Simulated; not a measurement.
# CH5AlCl: molecular dynamics (part 1 of 3)

CH5AlCl, multiplicity 2, computed with UKS PBE0-D4/6-31G*.

It belongs to a series of runs on one base structure; here: dynamics from the highest image of the converged band. Figures and captions count atoms from 1; the log counts them from 0 in places.

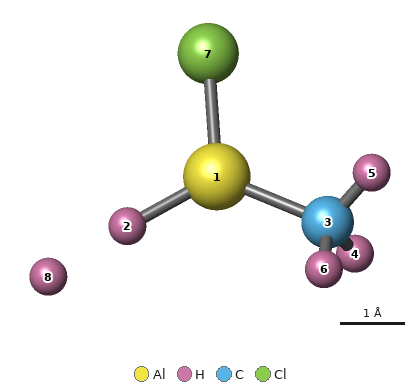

**Figure 1.** The structure as given in the input (ball-and-stick view, seen at a tilt; atoms are numbered from 1 in the order of the input). Sticks mark near contacts.

### The input
```yaml
crystal:
  periodic: [false, false, false]
  atoms:
    - { symbol: Al, position_ang: [0.030611, 0.00152, -0.010408] }
    - { symbol: H, position_ang: [-0.085906, -0.002709, 1.619032] }
    - { symbol: C, position_ang: [1.695771, 0.011111, -1.022571] }
    - { symbol: H, position_ang: [2.016316, -1.015737, -1.241812] }
    - { symbol: H, position_ang: [1.585103, 0.527469, -1.982222] }
    - { symbol: H, position_ang: [2.505729, 0.489435, -0.460065] }
    - { symbol: Cl, position_ang: [-1.807411, -0.02783, -1.0578] }
    - { symbol: H, position_ang: [-0.084712, 0.016643, 3.125046] }
magnetization:
  spin_polarized: true
  initial_magnetization: 1
basis:
  gaussian: { orbitals: "6-31G*" }
hamiltonian:
  xc: pbe0
  dispersion: d4
md:
  timestep: 0.5
  n_steps: 200
  ensemble: nve
  temperature: 100.0
  initial_velocities: maxwell_boltzmann
  seed: 6363
```

Launched with:
```bash
dft run input.yaml --threads 1 --pin off --max-ram 2048MiB --backend cpu --events-out ev --progress --plain --runs-dir out
```

### What the program printed
```
Engine: dft, aarch64-unknown-linux-gnu
Functional definition: PBE0
  parameter a = 0.25
  parameter kappa = 0.804
  parameter beta = 0.06672455060314922
  exchange = (1 - a)*pbe_x(kappa = kappa, mu = beta*pi^2/3) + a*exact_x
  correlation = pbe_c(beta = beta)
695 factors; integrals over basis functions are off by at most 6.0e-4 eV
mean field evaluation 1: about -20223.3423 eV, gradient 3.0e1 eV
mean field evaluation 2: about -20221.6548 eV, gradient 3.3e1 eV
mean field evaluation 4: about -20227.6799 eV, gradient 1.1e0 eV
mean field evaluation 8: about -20227.6961 eV, gradient 2.5e-2 eV
mean field evaluation 16: about -20227.6961 eV, gradient 4.0e-5 eV
mean field -20227.69610501 eV, -743.3541210343 hartree, gradient 4.0e-5 eV, S^2 0.754570; 0 other end points of the search recorded, 0 dependent functions left out
the calculation of the forces begins
reference -20227.69613384 eV, -743.3541220938 hartree; 21, 20 occupied and 42, 43 virtual orbitals, 695 factors
md step     0: t =     0.00 fs  T =   100.0 K  F+E_penalty+E_count = -20227.80472293 eV  E_kin = 0.077556 eV  conserved = -20227.72716693 eV  (26 SCF iters)
these checks for a lower state are left out or cut short: starts, cluster_reference, orbital_swaps, neighbouring_geometries, increment
695 factors; integrals over basis functions are off by at most 6.0e-4 eV
mean field -20227.69457582 eV, -743.3540648376 hartree, gradient 1.0e-5 eV, S^2 0.754397; 0 other end points of the search recorded, 0 dependent functions left out
the calculation of the forces begins
reference -20227.69460464 eV, -743.3540658968 hartree; 21, 20 occupied and 42, 43 virtual orbitals, 695 factors
md step     1: t =     0.50 fs  T =    98.1 K  F+E_penalty+E_count = -20227.80322410 eV  E_kin = 0.076085 eV  conserved = -20227.72713941 eV  (26 SCF iters)
[... from here on the SCF iterations and repeated set-up lines of each step are left out, up to the last step ...]
md step     2: t =     1.00 fs  T =    92.2 K  F+E_penalty+E_count = -20227.79857848 eV  E_kin = 0.071507 eV  conserved = -20227.72707124 eV  (26 SCF iters)
md step     3: t =     1.50 fs  T =    83.6 K  F+E_penalty+E_count = -20227.79184755 eV  E_kin = 0.064863 eV  conserved = -20227.72698474 eV  (26 SCF iters)
md step     4: t =     2.00 fs  T =    74.1 K  F+E_penalty+E_count = -20227.78439482 eV  E_kin = 0.057492 eV  conserved = -20227.72690263 eV  (26 SCF iters)
md step     5: t =     2.50 fs  T =    65.3 K  F+E_penalty+E_count = -20227.77752269 eV  E_kin = 0.050679 eV  conserved = -20227.72684329 eV  (24 SCF iters)
md step     6: t =     3.00 fs  T =    58.5 K  F+E_penalty+E_count = -20227.77217605 eV  E_kin = 0.045358 eV  conserved = -20227.72681792 eV  (24 SCF iters)
md step     7: t =     3.50 fs  T =    54.1 K  F+E_penalty+E_count = -20227.76876034 eV  E_kin = 0.041931 eV  conserved = -20227.72682946 eV  (25 SCF iters)
md step     8: t =     4.00 fs  T =    51.9 K  F+E_penalty+E_count = -20227.76709548 eV  E_kin = 0.040223 eV  conserved = -20227.72687218 eV  (25 SCF iters)
md step     9: t =     4.50 fs  T =    51.0 K  F+E_penalty+E_count = -20227.76651152 eV  E_kin = 0.039579 eV  conserved = -20227.72693205 eV  (24 SCF iters)
md step    10: t =     5.00 fs  T =    50.4 K  F+E_penalty+E_count = -20227.76607751 eV  E_kin = 0.039089 eV  conserved = -20227.72698862 eV  (25 SCF iters)
md step    11: t =     5.50 fs  T =    48.9 K  F+E_penalty+E_count = -20227.76492795 eV  E_kin = 0.037908 eV  conserved = -20227.72701952 eV  (25 SCF iters)
md step    12: t =     6.00 fs  T =    45.9 K  F+E_penalty+E_count = -20227.76260990 eV  E_kin = 0.035601 eV  conserved = -20227.72700846 eV  (25 SCF iters)
md step    13: t =     6.50 fs  T =    41.7 K  F+E_penalty+E_count = -20227.75932841 eV  E_kin = 0.032375 eV  conserved = -20227.72695378 eV  (26 SCF iters)
md step    14: t =     7.00 fs  T =    37.5 K  F+E_penalty+E_count = -20227.75595859 eV  E_kin = 0.029085 eV  conserved = -20227.72687374 eV  (25 SCF iters)
md step    15: t =     7.50 fs  T =    34.7 K  F+E_penalty+E_count = -20227.75375223 eV  E_kin = 0.026950 eV  conserved = -20227.72680235 eV  (26 SCF iters)
md step    16: t =     8.00 fs  T =    34.9 K  F+E_penalty+E_count = -20227.75381054 eV  E_kin = 0.027036 eV  conserved = -20227.72677472 eV  (26 SCF iters)
md step    17: t =     8.50 fs  T =    38.3 K  F+E_penalty+E_count = -20227.75654898 eV  E_kin = 0.029741 eV  conserved = -20227.72680837 eV  (26 SCF iters)
md step    18: t =     9.00 fs  T =    44.5 K  F+E_penalty+E_count = -20227.76143201 eV  E_kin = 0.034539 eV  conserved = -20227.72689296 eV  (26 SCF iters)
md step    19: t =     9.50 fs  T =    51.8 K  F+E_penalty+E_count = -20227.76713073 eV  E_kin = 0.040135 eV  conserved = -20227.72699547 eV  (26 SCF iters)
md step    20: t =    10.00 fs  T =    58.0 K  F+E_penalty+E_count = -20227.77202490 eV  E_kin = 0.044947 eV  conserved = -20227.72707756 eV  (28 SCF iters)
md step    21: t =    10.50 fs  T =    61.5 K  F+E_penalty+E_count = -20227.77479410 eV  E_kin = 0.047682 eV  conserved = -20227.72711259 eV  (26 SCF iters)
md step    22: t =    11.00 fs  T =    61.6 K  F+E_penalty+E_count = -20227.77483681 eV  E_kin = 0.047742 eV  conserved = -20227.72709438 eV  (26 SCF iters)
md step    23: t =    11.50 fs  T =    58.5 K  F+E_penalty+E_count = -20227.77238448 eV  E_kin = 0.045350 eV  conserved = -20227.72703405 eV  (26 SCF iters)
md step    24: t =    12.00 fs  T =    53.4 K  F+E_penalty+E_count = -20227.76833817 eV  E_kin = 0.041385 eV  conserved = -20227.72695289 eV  (25 SCF iters)
md step    25: t =    12.50 fs  T =    47.8 K  F+E_penalty+E_count = -20227.76394142 eV  E_kin = 0.037068 eV  conserved = -20227.72687382 eV  (25 SCF iters)
md step    26: t =    13.00 fs  T =    43.3 K  F+E_penalty+E_count = -20227.76041799 eV  E_kin = 0.033602 eV  conserved = -20227.72681575 eV  (25 SCF iters)
md step    27: t =    13.50 fs  T =    41.1 K  F+E_penalty+E_count = -20227.75866818 eV  E_kin = 0.031878 eV  conserved = -20227.72679036 eV  (25 SCF iters)
md step    28: t =    14.00 fs  T =    41.6 K  F+E_penalty+E_count = -20227.75907786 eV  E_kin = 0.032277 eV  conserved = -20227.72680120 eV  (26 SCF iters)
md step    29: t =    14.50 fs  T =    44.6 K  F+E_penalty+E_count = -20227.76146303 eV  E_kin = 0.034620 eV  conserved = -20227.72684282 eV  (25 SCF iters)
md step    30: t =    15.00 fs  T =    49.3 K  F+E_penalty+E_count = -20227.76515914 eV  E_kin = 0.038258 eV  conserved = -20227.72690123 eV  (26 SCF iters)
md step    31: t =    15.50 fs  T =    54.5 K  F+E_penalty+E_count = -20227.76924759 eV  E_kin = 0.042292 eV  conserved = -20227.72695574 eV  (25 SCF iters)
md step    32: t =    16.00 fs  T =    59.2 K  F+E_penalty+E_count = -20227.77288732 eV  E_kin = 0.045905 eV  conserved = -20227.72698269 eV  (26 SCF iters)
md step    33: t =    16.50 fs  T =    62.8 K  F+E_penalty+E_count = -20227.77568179 eV  E_kin = 0.048719 eV  conserved = -20227.72696324 eV  (26 SCF iters)
md step    34: t =    17.00 fs  T =    65.9 K  F+E_penalty+E_count = -20227.77796402 eV  E_kin = 0.051072 eV  conserved = -20227.72689197 eV  (26 SCF iters)
md step    35: t =    17.50 fs  T =    69.7 K  F+E_penalty+E_count = -20227.78086802 eV  E_kin = 0.054085 eV  conserved = -20227.72678263 eV  (25 SCF iters)
md step    36: t =    18.00 fs  T =    76.6 K  F+E_penalty+E_count = -20227.78610542 eV  E_kin = 0.059440 eV  conserved = -20227.72666508 eV  (25 SCF iters)
md step    37: t =    18.50 fs  T =    88.9 K  F+E_penalty+E_count = -20227.79550163 eV  E_kin = 0.068930 eV  conserved = -20227.72657178 eV  (26 SCF iters)
md step    38: t =    19.00 fs  T =   108.3 K  F+E_penalty+E_count = -20227.81050417 eV  E_kin = 0.083986 eV  conserved = -20227.72651817 eV  (26 SCF iters)
md step    39: t =    19.50 fs  T =   136.0 K  F+E_penalty+E_count = -20227.83195120 eV  E_kin = 0.105460 eV  conserved = -20227.72649123 eV  (27 SCF iters)
md step    40: t =    20.00 fs  T =   172.6 K  F+E_penalty+E_count = -20227.86028056 eV  E_kin = 0.133828 eV  conserved = -20227.72645209 eV  (26 SCF iters)
md step    41: t =    20.50 fs  T =   218.9 K  F+E_penalty+E_count = -20227.89613249 eV  E_kin = 0.169777 eV  conserved = -20227.72635553 eV  (28 SCF iters)
md step    42: t =    21.00 fs  T =   277.1 K  F+E_penalty+E_count = -20227.94106468 eV  E_kin = 0.214885 eV  conserved = -20227.72617920 eV  (29 SCF iters)
md step    43: t =    21.50 fs  T =   350.7 K  F+E_penalty+E_count = -20227.99794017 eV  E_kin = 0.271968 eV  conserved = -20227.72597207 eV  (27 SCF iters)
md step    44: t =    22.00 fs  T =   443.9 K  F+E_penalty+E_count = -20228.07026465 eV  E_kin = 0.344304 eV  conserved = -20227.72596017 eV  (27 SCF iters)
md step    45: t =    22.50 fs  T =   557.8 K  F+E_penalty+E_count = -20228.15908058 eV  E_kin = 0.432571 eV  conserved = -20227.72650916 eV  (27 SCF iters, 3 dispersion substeps)
md step    46: t =    23.00 fs  T =   681.4 K  F+E_penalty+E_count = -20228.25692890 eV  E_kin = 0.528434 eV  conserved = -20227.72849494 eV  (50 SCF iters, 3 dispersion substeps)
md step    47: t =    23.50 fs  T =   775.5 K  F+E_penalty+E_count = -20228.33446408 eV  E_kin = 0.601483 eV  conserved = -20227.73298076 eV  (50 SCF iters, 3 dispersion substeps)
md step    48: t =    24.00 fs  T =   777.5 K  F+E_penalty+E_count = -20228.34258155 eV  E_kin = 0.602976 eV  conserved = -20227.73960507 eV  (30 SCF iters, 3 dispersion substeps)
md step    49: t =    24.50 fs  T =   598.4 K  F+E_penalty+E_count = -20228.20562688 eV  E_kin = 0.464093 eV  conserved = -20227.74153401 eV  (29 SCF iters, 3 dispersion substeps)
md step    50: t =    25.00 fs  T =   275.1 K  F+E_penalty+E_count = -20227.94054304 eV  E_kin = 0.213322 eV  conserved = -20227.72722100 eV  (29 SCF iters, 3 dispersion substeps)
md step    51: t =    25.50 fs  T =    91.4 K  F+E_penalty+E_count = -20227.78270381 eV  E_kin = 0.070869 eV  conserved = -20227.71183521 eV  (29 SCF iters, 3 dispersion substeps)
md step    52: t =    26.00 fs  T =   274.2 K  F+E_penalty+E_count = -20227.93831388 eV  E_kin = 0.212636 eV  conserved = -20227.72567773 eV  (29 SCF iters, 3 dispersion substeps)
md step    53: t =    26.50 fs  T =   620.3 K  F+E_penalty+E_count = -20228.22262312 eV  E_kin = 0.481067 eV  conserved = -20227.74155654 eV  (28 SCF iters, 3 dispersion substeps)
md step    54: t =    27.00 fs  T =   827.3 K  F+E_penalty+E_count = -20228.38241953 eV  E_kin = 0.641632 eV  conserved = -20227.74078761 eV  (27 SCF iters, 3 dispersion substeps)
md step    55: t =    27.50 fs  T =   837.4 K  F+E_penalty+E_count = -20228.38367192 eV  E_kin = 0.649455 eV  conserved = -20227.73421717 eV  (30 SCF iters, 3 dispersion substeps)
md step    56: t =    28.00 fs  T =   739.0 K  F+E_penalty+E_count = -20228.30245865 eV  E_kin = 0.573123 eV  conserved = -20227.72933532 eV  (30 SCF iters, 3 dispersion substeps)
md step    57: t =    28.50 fs  T =   602.3 K  F+E_penalty+E_count = -20228.19415065 eV  E_kin = 0.467122 eV  conserved = -20227.72702842 eV  (28 SCF iters, 3 dispersion substeps)
md step    58: t =    29.00 fs  T =   468.9 K  F+E_penalty+E_count = -20228.08978346 eV  E_kin = 0.363675 eV  conserved = -20227.72610880 eV  (28 SCF iters, 3 dispersion substeps)
md step    59: t =    29.50 fs  T =   357.7 K  F+E_penalty+E_count = -20228.00338806 eV  E_kin = 0.277425 eV  conserved = -20227.72596296 eV  (28 SCF iters, 3 dispersion substeps)
md step    60: t =    30.00 fs  T =   272.9 K  F+E_penalty+E_count = -20227.93771737 eV  E_kin = 0.211615 eV  conserved = -20227.72610271 eV  (28 SCF iters, 3 dispersion substeps)
md step    61: t =    30.50 fs  T =   211.9 K  F+E_penalty+E_count = -20227.89060219 eV  E_kin = 0.164304 eV  conserved = -20227.72629802 eV  (27 SCF iters, 3 dispersion substeps)
md step    62: t =    31.00 fs  T =   170.8 K  F+E_penalty+E_count = -20227.85891195 eV  E_kin = 0.132468 eV  conserved = -20227.72644439 eV  (27 SCF iters, 3 dispersion substeps)
md step    63: t =    31.50 fs  T =   146.7 K  F+E_penalty+E_count = -20227.84026355 eV  E_kin = 0.113772 eV  conserved = -20227.72649145 eV  (28 SCF iters, 3 dispersion substeps)
md step    64: t =    32.00 fs  T =   138.5 K  F+E_penalty+E_count = -20227.83382748 eV  E_kin = 0.107413 eV  conserved = -20227.72641498 eV  (27 SCF iters, 3 dispersion substeps)
md step    65: t =    32.50 fs  T =   147.7 K  F+E_penalty+E_count = -20227.84072731 eV  E_kin = 0.114523 eV  conserved = -20227.72620458 eV  (27 SCF iters, 3 dispersion substeps)
md step    66: t =    33.00 fs  T =   178.4 K  F+E_penalty+E_count = -20227.86422684 eV  E_kin = 0.138365 eV  conserved = -20227.72586212 eV  (27 SCF iters, 3 dispersion substeps)
md step    67: t =    33.50 fs  T =   237.6 K  F+E_penalty+E_count = -20227.90972953 eV  E_kin = 0.184311 eV  conserved = -20227.72541865 eV  (28 SCF iters, 3 dispersion substeps)
md step    68: t =    34.00 fs  T =   334.4 K  F+E_penalty+E_count = -20227.98432791 eV  E_kin = 0.259333 eV  conserved = -20227.72499491 eV  (28 SCF iters, 3 dispersion substeps)
md step    69: t =    34.50 fs  T =   477.2 K  F+E_penalty+E_count = -20228.09500388 eV  E_kin = 0.370062 eV  conserved = -20227.72494206 eV  (27 SCF iters, 3 dispersion substeps)
md step    70: t =    35.00 fs  T =   667.0 K  F+E_penalty+E_count = -20228.24338894 eV  E_kin = 0.517309 eV  conserved = -20227.72607945 eV  (27 SCF iters, 3 dispersion substeps)
md step    71: t =    35.50 fs  T =   878.4 K  F+E_penalty+E_count = -20228.41136329 eV  E_kin = 0.681289 eV  conserved = -20227.73007420 eV  (27 SCF iters, 3 dispersion substeps)
md step    72: t =    36.00 fs  T =  1038.1 K  F+E_penalty+E_count = -20228.54273799 eV  E_kin = 0.805102 eV  conserved = -20227.73763608 eV  (27 SCF iters, 3 dispersion substeps)
md step    73: t =    36.50 fs  T =  1038.9 K  F+E_penalty+E_count = -20228.55377372 eV  E_kin = 0.805697 eV  conserved = -20227.74807648 eV  (27 SCF iters, 3 dispersion substeps)
md step    74: t =    37.00 fs  T =   747.6 K  F+E_penalty+E_count = -20228.32578707 eV  E_kin = 0.579837 eV  conserved = -20227.74594995 eV  (28 SCF iters, 3 dispersion substeps)
md step    75: t =    37.50 fs  T =   322.9 K  F+E_penalty+E_count = -20227.96618502 eV  E_kin = 0.250410 eV  conserved = -20227.71577461 eV  (27 SCF iters, 3 dispersion substeps)
md step    76: t =    38.00 fs  T =   266.1 K  F+E_penalty+E_count = -20227.91515541 eV  E_kin = 0.206344 eV  conserved = -20227.70881115 eV  (26 SCF iters, 3 dispersion substeps)
md step    77: t =    38.50 fs  T =   669.4 K  F+E_penalty+E_count = -20228.26011543 eV  E_kin = 0.519124 eV  conserved = -20227.74099147 eV  (27 SCF iters, 3 dispersion substeps)
md step    78: t =    39.00 fs  T =  1042.0 K  F+E_penalty+E_count = -20228.55824434 eV  E_kin = 0.808133 eV  conserved = -20227.75011161 eV  (27 SCF iters, 3 dispersion substeps)
md step    79: t =    39.50 fs  T =  1114.4 K  F+E_penalty+E_count = -20228.60521957 eV  E_kin = 0.864297 eV  conserved = -20227.74092255 eV  (27 SCF iters, 3 dispersion substeps)
md step    80: t =    40.00 fs  T =   978.6 K  F+E_penalty+E_count = -20228.49150539 eV  E_kin = 0.758973 eV  conserved = -20227.73253241 eV  (28 SCF iters, 3 dispersion substeps)
md step    81: t =    40.50 fs  T =   760.9 K  F+E_penalty+E_count = -20228.31773264 eV  E_kin = 0.590092 eV  conserved = -20227.72764055 eV  (28 SCF iters, 3 dispersion substeps)
md step    82: t =    41.00 fs  T =   545.4 K  F+E_penalty+E_count = -20228.14880463 eV  E_kin = 0.422981 eV  conserved = -20227.72582386 eV  (29 SCF iters, 3 dispersion substeps)
md step    83: t =    41.50 fs  T =   375.6 K  F+E_penalty+E_count = -20228.01662461 eV  E_kin = 0.291273 eV  conserved = -20227.72535162 eV  (29 SCF iters, 3 dispersion substeps)
md step    84: t =    42.00 fs  T =   262.2 K  F+E_penalty+E_count = -20227.92866282 eV  E_kin = 0.203368 eV  conserved = -20227.72529478 eV  (30 SCF iters, 3 dispersion substeps)
md step    85: t =    42.50 fs  T =   207.4 K  F+E_penalty+E_count = -20227.88605154 eV  E_kin = 0.160836 eV  conserved = -20227.72521530 eV  (28 SCF iters, 3 dispersion substeps)
md step    86: t =    43.00 fs  T =   213.0 K  F+E_penalty+E_count = -20227.89018099 eV  E_kin = 0.165211 eV  conserved = -20227.72497040 eV  (28 SCF iters, 3 dispersion substeps)
md step    87: t =    43.50 fs  T =   284.0 K  F+E_penalty+E_count = -20227.94486377 eV  E_kin = 0.220225 eV  conserved = -20227.72463829 eV  (29 SCF iters, 3 dispersion substeps)
md step    88: t =    44.00 fs  T =   426.3 K  F+E_penalty+E_count = -20228.05516934 eV  E_kin = 0.330601 eV  conserved = -20227.72456832 eV  (30 SCF iters, 3 dispersion substeps)
md step    89: t =    44.50 fs  T =   640.4 K  F+E_penalty+E_count = -20228.22219045 eV  E_kin = 0.496637 eV  conserved = -20227.72555380 eV  (28 SCF iters, 3 dispersion substeps)
md step    90: t =    45.00 fs  T =   904.6 K  F+E_penalty+E_count = -20228.43076199 eV  E_kin = 0.701537 eV  conserved = -20227.72922511 eV  (29 SCF iters, 3 dispersion substeps)
md step    91: t =    45.50 fs  T =  1136.9 K  F+E_penalty+E_count = -20228.61899770 eV  E_kin = 0.881727 eV  conserved = -20227.73727073 eV  (27 SCF iters, 3 dispersion substeps)
md step    92: t =    46.00 fs  T =  1215.9 K  F+E_penalty+E_count = -20228.69353533 eV  E_kin = 0.942992 eV  conserved = -20227.75054296 eV  (27 SCF iters, 3 dispersion substeps)
md step    93: t =    46.50 fs  T =   953.4 K  F+E_penalty+E_count = -20228.49418896 eV  E_kin = 0.739449 eV  conserved = -20227.75474024 eV  (27 SCF iters, 3 dispersion substeps)
md step    94: t =    47.00 fs  T =   430.4 K  F+E_penalty+E_count = -20228.05548485 eV  E_kin = 0.333785 eV  conserved = -20227.72170020 eV  (27 SCF iters, 3 dispersion substeps)
md step    95: t =    47.50 fs  T =   248.4 K  F+E_penalty+E_count = -20227.89341174 eV  E_kin = 0.192673 eV  conserved = -20227.70073920 eV  (28 SCF iters, 3 dispersion substeps)
md step    96: t =    48.00 fs  T =   681.0 K  F+E_penalty+E_count = -20228.26946193 eV  E_kin = 0.528126 eV  conserved = -20227.74133566 eV  (27 SCF iters, 3 dispersion substeps)
md step    97: t =    48.50 fs  T =  1145.0 K  F+E_penalty+E_count = -20228.64438796 eV  E_kin = 0.888033 eV  conserved = -20227.75635500 eV  (27 SCF iters, 3 dispersion substeps)
md step    98: t =    49.00 fs  T =  1241.1 K  F+E_penalty+E_count = -20228.70763914 eV  E_kin = 0.962573 eV  conserved = -20227.74506584 eV  (27 SCF iters, 3 dispersion substeps)
md step    99: t =    49.50 fs  T =  1064.9 K  F+E_penalty+E_count = -20228.55991334 eV  E_kin = 0.825895 eV  conserved = -20227.73401832 eV  (30 SCF iters, 3 dispersion substeps)
md step   100: t =    50.00 fs  T =   789.1 K  F+E_penalty+E_count = -20228.33962144 eV  E_kin = 0.611987 eV  conserved = -20227.72763437 eV  (29 SCF iters, 3 dispersion substeps)
md step   101: t =    50.50 fs  T =   525.3 K  F+E_penalty+E_count = -20228.13245629 eV  E_kin = 0.407405 eV  conserved = -20227.72505132 eV  (29 SCF iters, 3 dispersion substeps)
md step   102: t =    51.00 fs  T =   334.2 K  F+E_penalty+E_count = -20227.98337454 eV  E_kin = 0.259224 eV  conserved = -20227.72415074 eV  (30 SCF iters, 3 dispersion substeps)
md step   103: t =    51.50 fs  T =   236.5 K  F+E_penalty+E_count = -20227.90727766 eV  E_kin = 0.183420 eV  conserved = -20227.72385751 eV  (28 SCF iters, 3 dispersion substeps)
md step   104: t =    52.00 fs  T =   239.2 K  F+E_penalty+E_count = -20227.90926759 eV  E_kin = 0.185512 eV  conserved = -20227.72375509 eV  (29 SCF iters, 3 dispersion substeps)
md step   105: t =    52.50 fs  T =   344.3 K  F+E_penalty+E_count = -20227.99092214 eV  E_kin = 0.267025 eV  conserved = -20227.72389685 eV  (28 SCF iters, 3 dispersion substeps)
```

The PBE0-D4/6-31G* dynamics run behind this (8 atoms in its input) took 11 min of wall time on one thread of Arm Neoverse V2, with a peak memory of 0.16 GiB. The host was shared, and the program was a development build.
